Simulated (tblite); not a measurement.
Geometry relaxation, with input and output: C2H12OP2Si2 (part 1 of 2)

C2H12OP2Si2, computed with GFN2-xTB geometry optimisation, gas phase (tblite 0.8.0).

It belongs to a series of runs on one base structure; here: constitutional isomer.

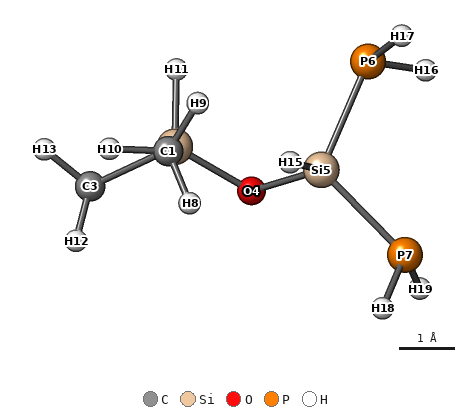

Figure 1. The structure as given in the input (ball-and-stick view, seen on its broad side; atoms are numbered from 1 in the order of the input). Bond lengths as drawn: C–H 1.10 to 1.14 Å, C–Si 1.85 to 1.88 Å, H–P 1.44 to 1.47 Å, H–Si 1.47 to 1.48 Å, O–Si 1.71 to 1.72 Å and P–Si 2.19 to 2.22 Å.

**Key numbers**

- outcome: converged
- total energy: −627.1647 eV
- hardware: 1 CPU thread, shared host
- wall time: 2.8 s
- peak memory: 0.18 GiB

**The input**
```
{"job": {"kind": "relax", "xc": "GFN2-xTB", "basis": "xTB"}, "charge": 0, "multiplicity": 1}
C     -1.515900     0.248700     1.193300
Si    -1.181300     0.089900    -0.650400
C     -2.545500    -0.932000    -1.357800
O      0.369500    -0.584100    -0.910900
Si     1.458100     0.120500     0.218000
P      2.116600     2.125600    -0.473500
P      3.150200    -1.185100     0.712600
H     -1.062300    -0.578900     1.784600
H     -1.137300     1.242200     1.496300
H     -2.625800     0.186500     1.405700
H     -1.280600     1.432100    -1.244600
H     -2.730100    -1.888800    -0.809000
H     -3.499400    -0.334800    -1.209400
H     -2.447700    -1.126300    -2.440000
H      0.712900     0.362400     1.470300
H      3.298000     1.980000    -1.311800
H      2.518700     2.847100     0.741400
H      2.746500    -2.069100     1.789800
H      3.645500    -1.926600    -0.411900
```

The first line tells a small driver script what to run in tblite; the rest is the geometry in Å.

Run as:
```bash
OMP_NUM_THREADS=1 python <driver script> task.json out
```

**The program's output**
```
step      E/eV     max force
  0    -625.07850    2.558
  1    -625.49386    1.651
  2    -625.89553    1.573
  3    -626.14396    1.700
  4    -626.46534    0.927
  5    -626.52084    0.615
  6    -626.57827    0.425
  7    -626.59537    0.394
  8    -626.62165    0.328
  9    -626.64197    0.350
 10    -626.67015    0.418
 11    -626.69846    0.403
 12    -626.72131    0.317
 13    -626.73740    0.276
 14    -626.75157    0.328
 15    -626.76462    0.294
 16    -626.77622    0.252
 17    -626.78713    0.295
 18    -626.79893    0.378
 19    -626.81425    0.346
 20    -626.83456    0.394
 21    -626.85721    0.458
 22    -626.87759    0.341
 23    -626.89674    0.388
 24    -626.91828    0.334
 25    -626.94021    0.408
 26    -626.96030    0.402
 27    -626.97699    0.282
 28    -626.99132    0.289
 29    -627.00469    0.329
 30    -627.01698    0.353
 31    -627.02681    0.257
 32    -627.03354    0.215
 33    -627.03846    0.186
 34    -627.04444    0.271
 35    -627.05271    0.339
 36    -627.06002    0.286
 37    -627.06406    0.188
 38    -627.06788    0.129
 39    -627.07046    0.133
 40    -627.07398    0.163
 41    -627.07830    0.152
 42    -627.08131    0.110
 43    -627.08278    0.091
 44    -627.08400    0.084
 45    -627.08546    0.109
 46    -627.08752    0.143
 47    -627.09016    0.141
 48    -627.09299    0.107
 49    -627.09554    0.127
 50    -627.09768    0.133
 51    -627.09941    0.111
 52    -627.10082    0.096
 53    -627.10213    0.104
 54    -627.10341    0.102
 55    -627.10447    0.160
 56    -627.10609    0.110
 57    -627.10842    0.086
 58    -627.10986    0.088
 59    -627.11132    0.104
 60    -627.11252    0.077
 61    -627.11353    0.060
 62    -627.11429    0.054
 63    -627.11493    0.060
 64    -627.11563    0.067
 65    -627.11654    0.077
 66    -627.11773    0.077
 67    -627.11871    0.076
 68    -627.11964    0.072
 69    -627.12058    0.077
 70    -627.12244    0.120
 71    -627.12449    0.129
 72    -627.12650    0.093
 73    -627.12706    0.142
 74    -627.12823    0.068
 75    -627.12880    0.065
 76    -627.13070    0.066
 77    -627.13152    0.078
 78    -627.13276    0.088
 79    -627.13424    0.078
 80    -627.13604    0.079
 81    -627.13758    0.088
 82    -627.13893    0.083
 83    -627.14010    0.082
 84    -627.14099    0.054
 85    -627.14165    0.060
 86    -627.14224    0.060
 87    -627.14294    0.052
 88    -627.14397    0.064
 89    -627.14523    0.070
 90    -627.14638    0.071
 91    -627.14740    0.072
 92    -627.14834    0.064
 93    -627.14916    0.067
 94    -627.14991    0.057
 95    -627.15054    0.054
 96    -627.15106    0.050
 97    -627.15145    0.047
 98    -627.15178    0.042
 99    -627.15205    0.044
100    -627.15235    0.061
101    -627.15273    0.052
102    -627.15319    0.042
103    -627.15360    0.050
104    -627.15391    0.051
105    -627.15417    0.049
106    -627.15451    0.047
107    -627.15504    0.049
108    -627.15575    0.058
109    -627.15647    0.062
110    -627.15698    0.053
111    -627.15727    0.033
112    -627.15744    0.026
113    -627.15761    0.027
114    -627.15780    0.034
115    -627.15807    0.054
116    -627.15840    0.045
117    -627.15874    0.040
118    -627.15901    0.035
119    -627.15925    0.029
120    -627.15947    0.034
121    -627.15962    0.025
122    -627.15972    0.019
123    -627.15981    0.021
124    -627.15993    0.025
125    -627.16007    0.028
126    -627.16022    0.024
127    -627.16037    0.027
128    -627.16055    0.033
129    -627.16078    0.033
130    -627.16103    0.033
131    -627.16125    0.033
132    -627.16145    0.030
133    -627.16168    0.040
134    -627.16203    0.044
135    -627.16240    0.035
136    -627.16265    0.029
137    -627.16277    0.023
138    -627.16284    0.031
139    -627.16291    0.025
140    -627.16302    0.022
141    -627.16312    0.024
142    -627.16325    0.034
143    -627.16340    0.034
144    -627.16355    0.029
145    -627.16369    0.028
146    -627.16382    0.029
147    -627.16397    0.026
148    -627.16413    0.024
149    -627.16427    0.025
150    -627.16439    0.028
151    -627.16450    0.033
152    -627.16457    0.020
153    -627.16462    0.016
154    -627.16465    0.012
155    -627.16468    0.009
```

**Trajectory as extended XYZ (Å, eV, eV/Å), 11 of the 156 frames kept, from step=0 to step=155**
```
19
Properties=species:S:1:pos:R:3:forces:R:3 step=0 energy=-625.07850
C    -1.5159    0.2487    1.1933   -1.1770  -0.1940   0.7640
Si   -1.1813    0.0899   -0.6504    1.1330  -0.1790  -0.4950
C    -2.5455   -0.9320   -1.3578   -1.8870  -0.7390  -0.2760
O     0.3695   -0.5841   -0.9109   -0.4520   1.8470   1.7110
Si    1.4581    0.1205    0.2180   -0.5920  -1.0140  -0.8390
P     2.1166    2.1256   -0.4735   -0.2320   1.1890  -0.5720
P     3.1502   -1.1851    0.7126    1.5350  -0.1470   0.8100
H    -1.0623   -0.5789    1.7846   -0.3170   0.8060  -0.3350
H    -1.1373    1.2422    1.4963   -0.4430  -0.7370   0.3180
H    -2.6258    0.1865    1.4057    1.2020   0.3020  -0.1920
H    -1.2806    1.4321   -1.2446    0.3170  -0.0660  -0.0230
H    -2.7301   -1.8888   -0.8090    0.3090   0.7110  -0.6650
H    -3.4994   -0.3348   -1.2094    1.1080  -0.6840  -0.3140
H    -2.4477   -1.1263   -2.4400   -0.0910  -0.0360   0.7170
H     0.7129    0.3624    1.4703    0.8450  -0.0630  -0.2560
H     3.2980    1.9800   -1.3118   -0.5420  -0.0470   1.3070
H     2.5187    2.8471    0.7414    0.2850  -1.1010  -1.0730
H     2.7465   -2.0691    1.7898    0.0120   0.1800  -1.5050
H     3.6455   -1.9266   -0.4119   -1.0150  -0.0270   0.9180
19
Properties=species:S:1:pos:R:3:forces:R:3 step=16 energy=-626.77622
C    -1.6748    0.2956    1.2382   -0.0840   0.0070   0.1320
Si   -1.2535    0.1458   -0.6048    0.1140  -0.0270   0.0780
C    -2.5426   -0.9939   -1.4073    0.1240   0.0280   0.0330
O     0.3074   -0.4207   -0.5874    0.0560  -0.0180   0.0840
Si    1.5809    0.1824    0.2340    0.0190  -0.2120   0.1350
P     2.0419    2.1960   -0.6177    0.0630   0.1460  -0.0230
P     3.3764   -1.1174    0.6891   -0.1310  -0.0300  -0.0830
H    -1.2141   -0.5294    1.7754   -0.0540  -0.0560   0.0280
H    -1.2935    1.2057    1.6866    0.0460   0.1050  -0.0750
H    -2.7376    0.2660    1.4358   -0.1520  -0.0070  -0.0100
H    -1.1494    1.4191   -1.3151   -0.0650   0.0800  -0.0100
H    -2.6328   -1.9442   -0.8846   -0.0040   0.0720  -0.0990
H    -3.4925   -0.4674   -1.3200    0.0660  -0.1670  -0.0580
H    -2.3711   -1.1936   -2.4621    0.0460   0.0080   0.1280
H     1.1886    0.4093    1.6408   -0.0990   0.0710  -0.0870
H     3.2896    1.8915   -1.1427   -0.0340  -0.0090   0.0990
H     2.5651    2.6022    0.6006    0.0850   0.0860  -0.1470
H     2.6079   -1.9878    1.4467    0.1100  -0.0760  -0.1050
H     3.3944   -1.9503   -0.4132   -0.1070  -0.0010  -0.0190
19
Properties=species:S:1:pos:R:3:forces:R:3 step=31 energy=-627.02681
C    -1.9854    0.3958    1.3755    0.0260  -0.0110  -0.0160
Si   -1.2981    0.1756   -0.3863    0.0740  -0.0570  -0.0100
C    -2.2559   -1.1046   -1.4151   -0.0060  -0.0340   0.0200
O     0.2681   -0.3126   -0.1759   -0.0150  -0.0190   0.0320
Si    1.6525    0.2747    0.4401   -0.1110   0.1660  -0.1370
P     2.1747    2.1678   -0.7100    0.0310  -0.2120   0.1420
P     3.2918   -1.2794    0.3252    0.0270  -0.0170   0.0470
H    -1.6819   -0.4552    1.9852   -0.1310   0.0510  -0.0010
H    -1.5693    1.2845    1.8451   -0.0090  -0.0180  -0.0480
H    -3.0687    0.4847    1.4143    0.1100  -0.0610  -0.0420
H    -1.1676    1.4119   -1.1522   -0.0880   0.1710   0.0100
H    -2.2767   -2.0927   -0.9627    0.0160   0.0420   0.0300
H    -3.2861   -0.7721   -1.5292    0.0820  -0.0280   0.0630
H    -1.8505   -1.2150   -2.4172    0.0740   0.0240   0.0550
H     1.3875    0.6576    1.8377    0.0620  -0.1100  -0.0360
H     3.4074    1.6843   -1.1266   -0.0120   0.0930   0.0220
H     2.7274    2.8245    0.3853   -0.0170  -0.1200  -0.1110
H     2.6595   -2.2349    1.1012   -0.0560   0.0640   0.0160
H     2.8616   -1.8856   -0.8417   -0.0560   0.0750  -0.0370
19
Properties=species:S:1:pos:R:3:forces:R:3 step=46 energy=-627.08752
C    -2.1364    0.4334    1.4026    0.0150  -0.0170  -0.0140
Si   -1.3107    0.2046   -0.2927   -0.0480   0.0840   0.0420
C    -2.0728   -1.1495   -1.3782    0.0290   0.0250   0.0350
O     0.2432   -0.2404    0.0102   -0.0050   0.0380  -0.0190
Si    1.6942    0.3042    0.4787    0.0930  -0.0620  -0.0890
P     2.2326    2.0946   -0.7744   -0.0640   0.0260  -0.0410
P     3.2168   -1.3306    0.1458   -0.0880   0.0040  -0.0520
H    -1.9666   -0.4241    2.0497   -0.0410   0.0150  -0.0230
H    -1.7171    1.3042    1.9019   -0.0550  -0.0320   0.0130
H    -3.2084    0.5825    1.3133    0.0470  -0.0080   0.0220
H    -1.2688    1.4857   -1.0046    0.0310   0.0250  -0.0290
H    -2.0295   -2.1264   -0.9088   -0.0080  -0.0510   0.0310
H    -3.1145   -0.9243   -1.5859    0.0300  -0.0140   0.0110
H    -1.5531   -1.2187   -2.3284   -0.0020  -0.0180  -0.0280
H     1.6102    0.6228    1.9062   -0.0160   0.0130   0.0360
H     3.4777    1.6104   -1.1407    0.0040   0.0050   0.0160
H     2.7586    2.8042    0.2864    0.0340   0.0410   0.0270
H     2.5412   -2.2484    0.9232   -0.0180  -0.0700   0.0240
H     2.5938   -1.7749   -1.0118    0.0650  -0.0050   0.0370
19
Properties=species:S:1:pos:R:3:forces:R:3 step=62 energy=-627.11429
C    -2.3420    0.4611    1.4081    0.0230  -0.0110  -0.0150
Si   -1.3422    0.3099   -0.2004    0.0300  -0.0070   0.0000
C    -1.8515   -1.1714   -1.2738    0.0210  -0.0080   0.0160
O     0.2065   -0.0240    0.2354   -0.0030   0.0330   0.0280
Si    1.7696    0.3154    0.4613    0.0230  -0.0170   0.0170
P     2.2873    2.0836   -0.8379   -0.0280  -0.0200  -0.0120
P     3.0770   -1.4688   -0.0119    0.0010   0.0270   0.0040
H    -2.2926   -0.4533    1.9923   -0.0140  -0.0330   0.0040
H    -1.9589    1.2616    2.0343   -0.0020   0.0210  -0.0150
H    -3.3883    0.6694    1.2082    0.0170  -0.0060  -0.0130
H    -1.3213    1.5716   -0.9510   -0.0030  -0.0320   0.0170
H    -1.7262   -2.1067   -0.7352   -0.0140  -0.0240   0.0240
H    -2.8871   -1.1113   -1.5914    0.0110   0.0300  -0.0120
H    -1.2282   -1.2285   -2.1621   -0.0450   0.0010  -0.0290
H     1.9052    0.5810    1.8986    0.0010   0.0310   0.0040
H     3.5438    1.6180   -1.1819    0.0310  -0.0160  -0.0030
H     2.7955    2.8365    0.2028    0.0020   0.0230   0.0240
H     2.3056   -2.3690    0.6999   -0.0340   0.0190  -0.0220
H     2.4380   -1.7659   -1.2026   -0.0160  -0.0130  -0.0160
```

Hardware used: one thread of Arm Neoverse N1. The machine was shared with other jobs.
